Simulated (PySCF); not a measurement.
## Run report: C3H3Cl3Si, geometry relaxation

- system: C3H3Cl3Si
- method: PBE0-D3(BJ)/def2-SVP geometry optimisation from a GFN2-xTB Hessian, gas phase (PySCF 2.14.0)

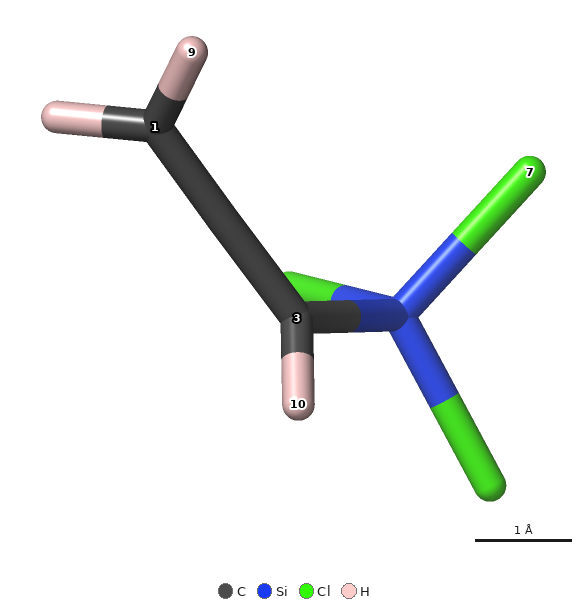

Fig. 1: The input geometry (stick view, seen at a tilt; atoms are numbered from 1 in the order of the input). Bond lengths as drawn: Cl–Si 2.02 Å, C–C 1.29 to 1.30 Å, C–H 1.08 Å and C–Si 1.89 Å.

Input:
```
{"job": {"kind": "geom", "xc": "PBE0", "basis": "def2-SVP", "d3": "d3bj", "grid": 1, "maxiter": 40}, "charge": 0, "multiplicity": 1}
C     -2.252050     0.142798     0.186081
C     -1.082341    -0.148159    -0.275400
C      0.113058    -0.422137    -0.710657
Si     1.698151     0.083371     0.175857
Cl     3.265108    -0.586084    -0.912578
Cl     1.815359     2.096338     0.354195
Cl     1.773249    -0.722466     2.031099
H     -2.756789     1.054881    -0.086057
H     -2.779276    -0.520256     0.851679
H      0.214414    -0.973633    -1.636746
```

The first line tells a small driver script what to run in PySCF; the rest is the geometry in Å.

Hardware: 1 CPU thread, shared host.

Command:
```bash
OMP_NUM_THREADS=1 python <driver script> task.json out
```

What the program printed:
```
step      E/eV     max force
  0    -48572.54361   1.3367
  1    -48572.60849   0.2856
  2    -48572.61485   0.1041
  3    -48572.61786   0.1945
  4    -48572.61636   0.3552
  5    -48572.62304   0.1061
  6    -48572.62667   0.1141
  7    -48572.63097   0.1658
  8    -48572.63541   0.1998
  9    -48572.63982   0.2408
 10    -48572.63730   0.5635
 11    -48572.64449   0.0634
 12    -48572.64742   0.0817
 13    -48572.64974   0.0996
 14    -48572.65236   0.0838
 15    -48572.65481   0.1578
 16    -48572.65715   0.2378
 17    -48572.65795   0.3284
 18    -48572.65911   0.2718
 19    -48572.65700   0.5457
 20    -48572.66054   0.2146
 21    -48572.66158   0.1764
 22    -48572.66233   0.0474
 23    -48572.66237   0.0775
 24    -48572.66276   0.0277
 25    -48572.66311   0.0338
 26    -48572.66319   0.0163
```

Trajectory as extended XYZ (Å, eV, eV/Å), 21 of the 27 frames kept, from step=0 to step=26:
```
10
Properties=species:S:1:pos:R:3:forces:R:3 step=0 energy=-48572.54361
C    -2.2520    0.1428    0.1861   -0.5050   0.1120   0.1770
C    -1.0823   -0.1482   -0.2754    0.4920  -0.0220  -0.0320
C     0.1131   -0.4221   -0.7107    0.9970   0.2280   0.4070
Si    1.6982    0.0834    0.1759   -1.1920  -0.2970  -0.5270
Cl    3.2651   -0.5861   -0.9126    0.4780  -0.1980  -0.3120
Cl    1.8154    2.0963    0.3542    0.0560   0.5360   0.0610
Cl    1.7732   -0.7225    2.0311    0.0320  -0.1950   0.5030
H    -2.7568    1.0549   -0.0861   -0.2380   0.5830  -0.2030
H    -2.7793   -0.5203    0.8517   -0.2530  -0.4540   0.4140
H     0.2144   -0.9736   -1.6367    0.1330  -0.2930  -0.4880
10
Properties=species:S:1:pos:R:3:forces:R:3 step=1 energy=-48572.60849
C    -2.2443    0.1286    0.2139   -0.0400   0.0330   0.0440
C    -1.0713   -0.1489   -0.2868    0.0680  -0.0150  -0.0160
C     0.1241   -0.4129   -0.7599   -0.0360  -0.0230  -0.0540
Si    1.6536    0.0761    0.1516    0.2530   0.0590   0.1160
Cl    3.2998   -0.6430   -0.8657   -0.2440   0.0640   0.1340
Cl    1.8372    2.1227    0.3148   -0.0420  -0.2130  -0.0400
Cl    1.6788   -0.6801    2.0686   -0.0350   0.0720  -0.2340
H    -2.7461    1.0756   -0.0183    0.0330  -0.0600   0.0150
H    -2.7528   -0.5769    0.8815    0.0270   0.0360  -0.0400
H     0.2299   -0.9366   -1.7220    0.0160   0.0460   0.0750
10
Properties=species:S:1:pos:R:3:forces:R:3 step=3 energy=-48572.61786
C    -2.2268    0.0793    0.2537    0.0590  -0.0020  -0.0360
C    -1.0624   -0.1477   -0.2982   -0.0530  -0.0010  -0.0080
C     0.1300   -0.3530   -0.8090   -0.0840  -0.0310  -0.0620
Si    1.6460    0.0907    0.1470    0.0720  -0.0050  -0.0160
Cl    3.2709   -0.7838   -0.7590   -0.1080   0.0720   0.0640
Cl    1.9315    2.1263    0.1978    0.0100  -0.1060  -0.0010
Cl    1.5298   -0.5734    2.0848    0.0070   0.0380  -0.0690
H    -2.7386    1.0415    0.1084    0.0780  -0.1530   0.0400
H    -2.7184   -0.6873    0.8682    0.0580   0.1040  -0.0830
H     0.2470   -0.7881   -1.8163   -0.0390   0.0840   0.1710
10
Properties=species:S:1:pos:R:3:forces:R:3 step=4 energy=-48572.61636
C    -2.2335    0.0420    0.2592    0.0190  -0.0450   0.0260
C    -1.0667   -0.1433   -0.2921    0.0090  -0.0620  -0.0870
C     0.1226   -0.3110   -0.8155    0.0730   0.0820   0.1210
Si    1.6419    0.1027    0.1452   -0.0490   0.2120  -0.1530
Cl    3.2253   -0.8480   -0.7117    0.2270  -0.1280  -0.1710
Cl    2.0478    2.1174    0.1564   -0.0570  -0.0270  -0.0340
Cl    1.5016   -0.5021    2.0801   -0.0880  -0.0870   0.3330
H    -2.7534    0.9928    0.1440   -0.0880   0.1530   0.0050
H    -2.7187   -0.7427    0.8435   -0.0190  -0.0810   0.0340
H     0.2420   -0.7033   -1.8316   -0.0270  -0.0160  -0.0750
10
Properties=species:S:1:pos:R:3:forces:R:3 step=5 energy=-48572.62304
C    -2.2236    0.0603    0.2589   -0.0270   0.0170   0.0010
C    -1.0630   -0.1468   -0.3003   -0.0120  -0.0050   0.0050
C     0.1272   -0.3320   -0.8161    0.0460   0.0000   0.0090
Si    1.6457    0.0934    0.1414   -0.0630  -0.0200   0.0830
Cl    3.2561   -0.8161   -0.7321    0.0410  -0.0320  -0.0330
Cl    1.9821    2.1141    0.1703    0.0140   0.0660  -0.0190
Cl    1.4940   -0.5295    2.0891    0.0030  -0.0040  -0.0270
H    -2.7379    1.0195    0.1417    0.0040  -0.0030   0.0090
H    -2.7112   -0.7183    0.8528   -0.0040  -0.0240   0.0070
H     0.2395   -0.7400   -1.8283   -0.0010   0.0040  -0.0330
10
Properties=species:S:1:pos:R:3:forces:R:3 step=6 energy=-48572.62667
C    -2.2300    0.0350    0.2648   -0.0450  -0.0230   0.0290
C    -1.0655   -0.1456   -0.2951    0.0320  -0.0180  -0.0260
C     0.1268   -0.3034   -0.8170    0.0030   0.0000  -0.0270
Si    1.6460    0.1009    0.1479    0.0380   0.0860  -0.0490
Cl    3.2338   -0.8720   -0.7064    0.0180   0.0010  -0.0070
Cl    2.0516    2.1183    0.1234   -0.0300  -0.1100   0.0040
Cl    1.4691   -0.4848    2.1009   -0.0140   0.0140   0.0260
H    -2.7458    0.9964    0.1762   -0.0120  -0.0050   0.0170
H    -2.7185   -0.7666    0.8293    0.0200   0.0200  -0.0210
H     0.2414   -0.6735   -1.8464   -0.0100   0.0360   0.0540
10
Properties=species:S:1:pos:R:3:forces:R:3 step=8 energy=-48572.63541
C    -2.2299   -0.0132    0.2826    0.0260   0.0280  -0.0080
C    -1.0648   -0.1378   -0.2969   -0.0240  -0.0110   0.0110
C     0.1264   -0.2430   -0.8384   -0.0580  -0.0380  -0.0560
Si    1.6503    0.1070    0.1408    0.1060  -0.0480   0.0070
Cl    3.2156   -0.9896   -0.6294   -0.1560   0.0990   0.0760
Cl    2.1593    2.0952    0.0332    0.0120  -0.0700   0.0050
Cl    1.3807   -0.3718    2.1186    0.0120   0.0380  -0.1100
H    -2.7557    0.9512    0.2751    0.0530  -0.1280   0.0120
H    -2.7065   -0.8624    0.7888    0.0470   0.0780  -0.0610
H     0.2336   -0.5309   -1.8968   -0.0170   0.0530   0.1240
10
Properties=species:S:1:pos:R:3:forces:R:3 step=9 energy=-48572.63982
C    -2.2325   -0.0389    0.2887    0.0760  -0.0020  -0.0290
C    -1.0655   -0.1359   -0.2928    0.0060   0.0130   0.0090
C     0.1261   -0.2109   -0.8400   -0.1020  -0.0390  -0.0380
Si    1.6559    0.1116    0.1379    0.0760  -0.0880   0.0580
Cl    3.1972   -1.0428   -0.5999   -0.1910   0.0980   0.1090
Cl    2.2265    2.0778   -0.0105    0.0220  -0.0250   0.0090
Cl    1.3423   -0.3118    2.1243    0.0530   0.0350  -0.1640
H    -2.7650    0.9199    0.3146    0.0380  -0.0770   0.0070
H    -2.7043   -0.9073    0.7635    0.0330   0.0490  -0.0450
H     0.2282   -0.4570   -1.9083   -0.0100   0.0360   0.0840
10
Properties=species:S:1:pos:R:3:forces:R:3 step=10 energy=-48572.63730
C    -2.2365   -0.0624    0.2831   -0.0330   0.0350   0.0210
C    -1.0674   -0.1329   -0.2908   -0.0820   0.0540   0.1370
C     0.1249   -0.1837   -0.8265    0.0840  -0.0190  -0.0260
Si    1.6625    0.1123    0.1410   -0.1700  -0.3240  -0.0120
Cl    3.1615   -1.0910   -0.5681   -0.0010  -0.0790   0.0200
Cl    2.2715    2.0351   -0.0554    0.1960   0.5230  -0.0750
Cl    1.3525   -0.2366    2.1268   -0.0160  -0.0750   0.1260
H    -2.7725    0.8894    0.3582    0.0180  -0.0070  -0.0150
H    -2.7073   -0.9516    0.7075   -0.0460  -0.0760   0.0250
H     0.2197   -0.3740   -1.8986    0.0520  -0.0310  -0.2020
10
Properties=species:S:1:pos:R:3:forces:R:3 step=12 energy=-48572.64742
C    -2.2311   -0.0602    0.2906   -0.0200  -0.0310   0.0120
C    -1.0656   -0.1353   -0.2919   -0.0010   0.0270   0.0100
C     0.1239   -0.1883   -0.8403    0.0010   0.0120  -0.0610
Si    1.6536    0.1184    0.1394    0.0230  -0.0740  -0.0260
Cl    3.1569   -1.0905   -0.5647   -0.0500   0.0070   0.0390
Cl    2.2752    2.0620   -0.0443    0.0370   0.0600  -0.0150
Cl    1.3382   -0.2571    2.1246   -0.0080  -0.0040   0.0180
H    -2.7666    0.8934    0.3493    0.0120  -0.0230   0.0050
H    -2.7006   -0.9463    0.7306    0.0070   0.0180  -0.0120
H     0.2250   -0.3915   -1.9159    0.0000   0.0090   0.0300
10
Properties=species:S:1:pos:R:3:forces:R:3 step=13 energy=-48572.64974
C    -2.2276   -0.0720    0.2944    0.0460   0.0080  -0.0230
C    -1.0638   -0.1281   -0.2960   -0.0750   0.0110   0.0290
C     0.1231   -0.1684   -0.8514   -0.0010   0.0300   0.0730
Si    1.6515    0.1236    0.1357    0.0430  -0.0800  -0.0410
Cl    3.1387   -1.1243   -0.5374   -0.0700   0.0460   0.0290
Cl    2.3025    2.0576   -0.0594    0.0400   0.0270  -0.0220
Cl    1.3202   -0.2316    2.1210   -0.0200   0.0000   0.0390
H    -2.7724    0.8756    0.3706    0.0250  -0.0360   0.0010
H    -2.6852   -0.9678    0.7261    0.0030   0.0010  -0.0100
H     0.2220   -0.3599   -1.9261    0.0100  -0.0050  -0.0750
10
Properties=species:S:1:pos:R:3:forces:R:3 step=14 energy=-48572.65236
C    -2.2224   -0.0866    0.2998    0.0200   0.0480  -0.0160
C    -1.0621   -0.1266   -0.2983   -0.0540  -0.0060  -0.0080
C     0.1220   -0.1521   -0.8612    0.0050   0.0190   0.0000
Si    1.6488    0.1232    0.1342   -0.0290   0.0650   0.0300
Cl    3.1171   -1.1508   -0.5099    0.0160  -0.0280  -0.0070
Cl    2.3335    2.0484   -0.0821    0.0110  -0.0490  -0.0090
Cl    1.2958   -0.1998    2.1250   -0.0040   0.0060  -0.0370
H    -2.7680    0.8599    0.3971    0.0370  -0.0750   0.0050
H    -2.6750   -0.9920    0.7168    0.0030   0.0080  -0.0140
H     0.2192   -0.3190   -1.9440   -0.0040   0.0100   0.0570
10
Properties=species:S:1:pos:R:3:forces:R:3 step=16 energy=-48572.65715
C    -2.2275   -0.1296    0.3031    0.0350  -0.0560  -0.0050
C    -1.0660   -0.1216   -0.2914    0.1960   0.0210  -0.1330
C     0.1191   -0.0923   -0.8587   -0.1660  -0.0060   0.1140
Si    1.6521    0.1401    0.1355    0.0780   0.0270  -0.0390
Cl    3.0575   -1.2354   -0.4600   -0.0590   0.0890   0.0190
Cl    2.4416    2.0200   -0.1495   -0.0310  -0.1330   0.0100
Cl    1.2716   -0.1106    2.1290    0.0060   0.0160   0.0040
H    -2.7842    0.7999    0.4425   -0.0470   0.0580   0.0250
H    -2.6702   -1.0586    0.6742    0.0030  -0.0220  -0.0040
H     0.2149   -0.2073   -1.9471   -0.0150   0.0070   0.0090
10
Properties=species:S:1:pos:R:3:forces:R:3 step=17 energy=-48572.65795
C    -2.2287   -0.1464    0.2991   -0.0170   0.1000   0.0320
C    -1.0659   -0.1057   -0.2979   -0.2820  -0.0630   0.1560
C     0.1170   -0.0695   -0.8572    0.1090   0.0260   0.0190
Si    1.6530    0.1384    0.1393    0.0040   0.1530  -0.0080
Cl    3.0302   -1.2645   -0.4328    0.0260  -0.0220  -0.0070
Cl    2.4869    1.9935   -0.1893   -0.0510  -0.1380   0.0330
Cl    1.2629   -0.0629    2.1388    0.0140   0.0090  -0.0520
H    -2.7980    0.7783    0.4840    0.1110  -0.2150  -0.0490
H    -2.6592   -1.0986    0.6396    0.0680   0.1370  -0.0610
H     0.2108   -0.1578   -1.9462    0.0180   0.0120  -0.0650
10
Properties=species:S:1:pos:R:3:forces:R:3 step=18 energy=-48572.65911
C    -2.2300   -0.1462    0.2999    0.0780  -0.0430  -0.0420
C    -1.0682   -0.1076   -0.2941   -0.2140  -0.0500   0.1600
C     0.1152   -0.0692   -0.8483    0.1760   0.0430  -0.1620
Si    1.6546    0.1418    0.1377   -0.0530   0.0320   0.0460
Cl    3.0286   -1.2596   -0.4363    0.0600  -0.0720  -0.0330
Cl    2.4907    1.9855   -0.1879    0.0110   0.0370  -0.0040
Cl    1.2708   -0.0642    2.1354    0.0010   0.0060   0.0150
H    -2.8016    0.7676    0.4679   -0.0630   0.1160   0.0290
H    -2.6608   -1.0902    0.6429   -0.0030  -0.0630  -0.0020
H     0.2095   -0.1532   -1.9396    0.0080  -0.0060  -0.0060
10
Properties=species:S:1:pos:R:3:forces:R:3 step=20 energy=-48572.66054
C    -2.2319   -0.1572    0.3008   -0.0870  -0.1620   0.0580
C    -1.0697   -0.1111   -0.2884    0.1580   0.0430  -0.0810
C     0.1147   -0.0503   -0.8509   -0.0960  -0.0190   0.1910
Si    1.6550    0.1467    0.1383    0.0150   0.0090  -0.0100
Cl    3.0123   -1.2835   -0.4250   -0.0020   0.0050   0.0020
Cl    2.5201    1.9769   -0.2042   -0.0100  -0.0190   0.0040
Cl    1.2676   -0.0332    2.1379    0.0000  -0.0010   0.0030
H    -2.8026    0.7569    0.4854   -0.0280   0.0250   0.0110
H    -2.6643   -1.1139    0.6220    0.0470   0.1070  -0.0240
H     0.2077   -0.1266   -1.9384    0.0030   0.0130  -0.1530
10
Properties=species:S:1:pos:R:3:forces:R:3 step=21 energy=-48572.66158
C    -2.2312   -0.1750    0.3016    0.0860   0.1530  -0.0180
C    -1.0680   -0.1048   -0.2905   -0.0840  -0.0270   0.0170
C     0.1135   -0.0320   -0.8558   -0.0260   0.0130  -0.0470
Si    1.6542    0.1486    0.1378    0.0800  -0.0150  -0.0290
Cl    2.9941   -1.3168   -0.3961   -0.0680   0.0830   0.0210
Cl    2.5527    1.9611   -0.2281   -0.0330  -0.0800   0.0210
Cl    1.2510    0.0010    2.1383    0.0100   0.0030  -0.0270
H    -2.8087    0.7347    0.5108    0.0550  -0.0930  -0.0210
H    -2.6522   -1.1351    0.6120   -0.0070  -0.0400  -0.0090
H     0.2034   -0.0771   -1.9525   -0.0130   0.0050   0.0930
10
Properties=species:S:1:pos:R:3:forces:R:3 step=22 energy=-48572.66233
C    -2.2280   -0.1668    0.3035   -0.0120  -0.0050   0.0050
C    -1.0683   -0.1069   -0.2924   -0.0080   0.0110   0.0050
C     0.1132   -0.0394   -0.8562    0.0120  -0.0030  -0.0380
Si    1.6533    0.1451    0.1373   -0.0210  -0.0070   0.0110
Cl    3.0018   -1.3020   -0.4008    0.0010  -0.0110  -0.0120
Cl    2.5356    1.9611   -0.2206    0.0150   0.0250   0.0000
Cl    1.2536   -0.0112    2.1377    0.0010  -0.0030  -0.0150
H    -2.8038    0.7425    0.5051    0.0140  -0.0160   0.0040
H    -2.6522   -1.1267    0.6150    0.0020   0.0050  -0.0060
H     0.2035   -0.0909   -1.9511   -0.0040   0.0050   0.0470
10
Properties=species:S:1:pos:R:3:forces:R:3 step=23 energy=-48572.66237
C    -2.2305   -0.1740    0.3026    0.0090  -0.0770  -0.0020
C    -1.0694   -0.1046   -0.2893    0.0060   0.0030   0.0060
C     0.1126   -0.0295   -0.8514   -0.0050   0.0070  -0.0030
Si    1.6551    0.1495    0.1376    0.0170   0.0120   0.0170
Cl    2.9873   -1.3148   -0.3991   -0.0040   0.0080   0.0000
Cl    2.5581    1.9567   -0.2300   -0.0180  -0.0320   0.0100
Cl    1.2553    0.0058    2.1391    0.0080  -0.0010  -0.0210
H    -2.8091    0.7304    0.5073   -0.0290   0.0410   0.0180
H    -2.6533   -1.1383    0.6055    0.0200   0.0330  -0.0120
H     0.2028   -0.0766   -1.9449   -0.0040   0.0070  -0.0130
10
Properties=species:S:1:pos:R:3:forces:R:3 step=25 energy=-48572.66311
C    -2.2272   -0.1832    0.3044    0.0180   0.0000  -0.0080
C    -1.0683   -0.1008   -0.2912   -0.0280  -0.0030   0.0050
C     0.1115   -0.0157   -0.8571    0.0010  -0.0040  -0.0110
Si    1.6536    0.1492    0.1371   -0.0010  -0.0070  -0.0030
Cl    2.9748   -1.3338   -0.3773   -0.0130   0.0080  -0.0030
Cl    2.5741    1.9420   -0.2450    0.0060   0.0020   0.0070
Cl    1.2451    0.0291    2.1382    0.0020  -0.0060  -0.0150
H    -2.8094    0.7174    0.5266    0.0110  -0.0180   0.0050
H    -2.6436   -1.1536    0.5946    0.0080   0.0220  -0.0090
H     0.1983   -0.0458   -1.9527   -0.0020   0.0070   0.0330
10
Properties=species:S:1:pos:R:3:forces:R:3 step=26 energy=-48572.66319
C    -2.2265   -0.1849    0.3045    0.0010   0.0110  -0.0030
C    -1.0686   -0.1009   -0.2921   -0.0100   0.0040   0.0040
C     0.1111   -0.0138   -0.8571    0.0040   0.0020  -0.0150
Si    1.6529    0.1505    0.1366    0.0030  -0.0060   0.0040
Cl    2.9699   -1.3364   -0.3757   -0.0040   0.0000  -0.0050
Cl    2.5792    1.9403   -0.2461    0.0010   0.0000   0.0050
Cl    1.2431    0.0333    2.1373    0.0010  -0.0060  -0.0080
H    -2.8095    0.7143    0.5289    0.0090  -0.0110   0.0030
H    -2.6414   -1.1554    0.5934   -0.0020  -0.0020  -0.0020
H     0.1986   -0.0422   -1.9522   -0.0020   0.0060   0.0150
```

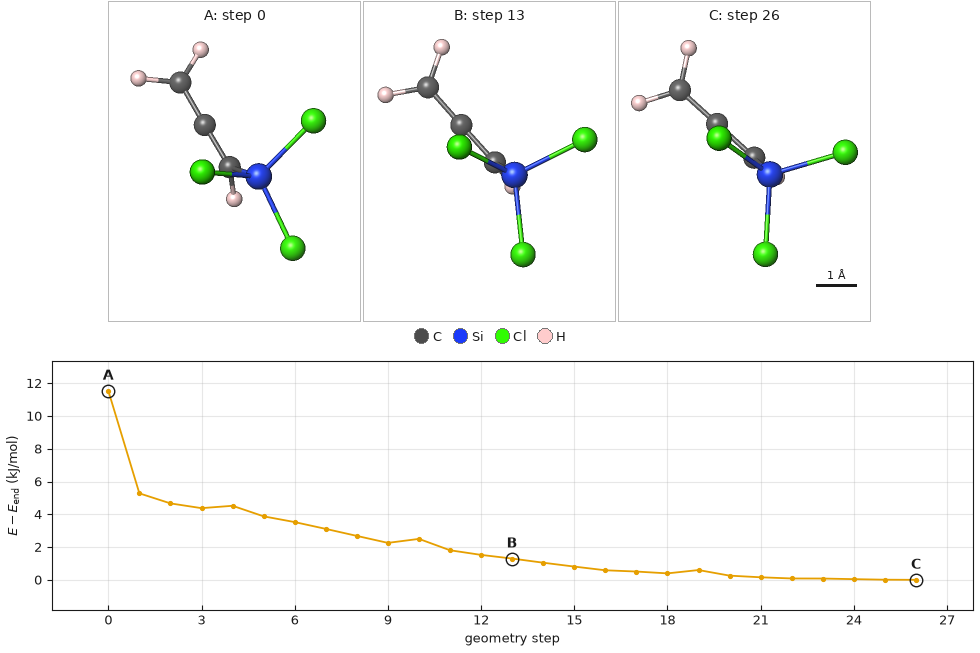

Fig. 2: Frames of the relaxation (ball-and-stick view, seen at a tilt) above the curves, on which the letters mark them (steps are counted from 0).

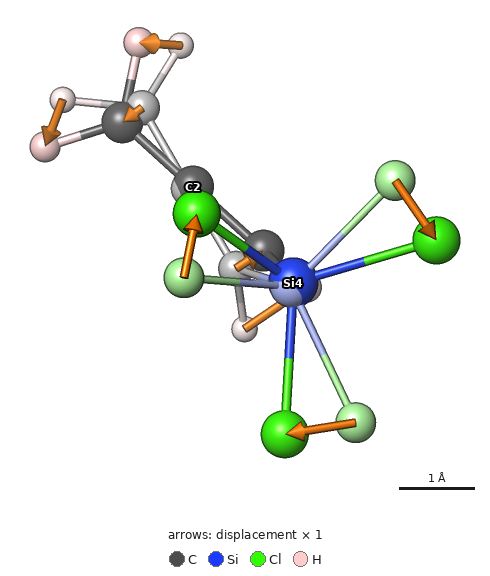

Fig. 3: Start (faint) and end (solid) with the displacements as orange arrows, at true length (ball-and-stick view, seen at a tilt). The two geometries are laid on each other by the best rigid fit. Over 26 geometry steps the energy falls by 11.5 kJ/mol. Largest force component: 1.2 eV/Å at the start, 0.015 eV/Å at the end. H10 moves most after the best rigid fit: 1.01 Å. Largest moves by element: H 1.01 Å, Cl 0.97 Å, C 0.45 Å, Si 0.08 Å. Among the contacts that change: C3–Si4 1.885 → 1.842 Å, Si4–Cl5 2.022 → 2.051 Å, C1–H8 1.077 → 1.095 Å, C3–H10 1.083 → 1.099 Å. Among the angles that change: C2–C3–Si4 124.0° → 121.8°, Cl5–Si4–Cl6 109.4° → 107.2°. (Atoms are counted from 1 in the order of the input.)

Key numbers:

| quantity | value |
| --- | --- |
| outcome | converged |
| total energy | −1785.012463 hartree |
| wall time | 3.5 min |
| peak memory | 0.53 GiB |

Hardware used: one thread of Arm Neoverse V1. The machine was shared with other jobs.
